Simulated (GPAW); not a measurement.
# Charge redistribution in IrO₂

IrO₂ in the tetragonal space group P4₂/mnm, with a = 4.523 Å and c = 3.177 Å. Plotted is the PBE density from GPAW (a 550 eV cutoff and 4 × 4 × 6 k-points) minus the superposed densities of free spherical atoms, in a plane that holds the shortest Ir–O distance. The geometry is the one relaxed with PBE. Red marks more electrons than in the free atoms, blue fewer; grey discs hide the 0.65 Å about each nucleus in or near the plane. Values under −0.45 e/Å³, found near nuclei, share the last colour.

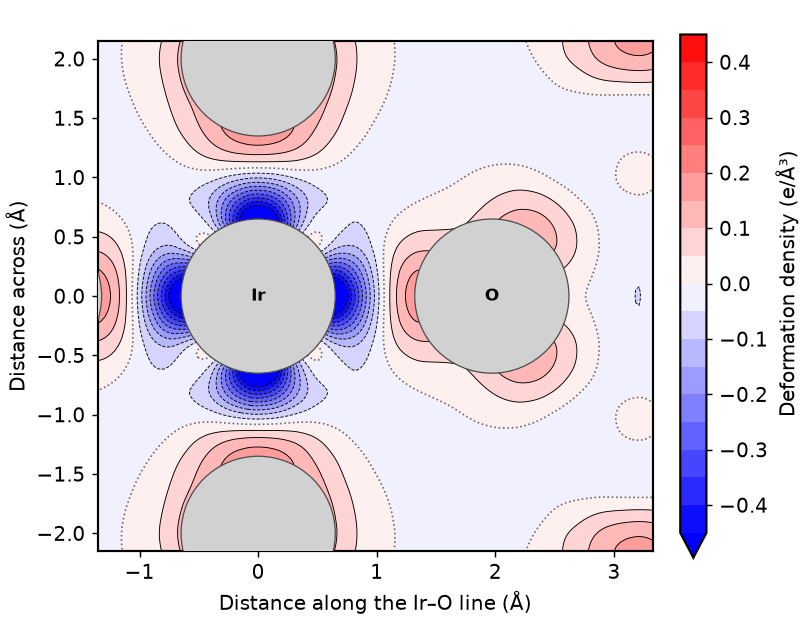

Ir and O are 1.98 Å apart. Halfway between them the deformation density is −0.084 e/Å³. Counted over the region closer to an atom than to any other, the charges are O −0.14 e and Ir +0.27 e (positive where electrons were lost). Charges counted in this way are much smaller than oxidation numbers. In the whole cell, more than half an ångström from the nuclei, the deformation density runs from −0.928 to 0.656 e/Å³.

Unless a measurement is named, the values are calculated.

Run time: 27 s on 4 MPI ranks of Arm Neoverse N1, shared host (GPAW, SCF and density, PBE, IrO2, 6 atoms, k-mesh 6×4×4, cutoff 550 eV).
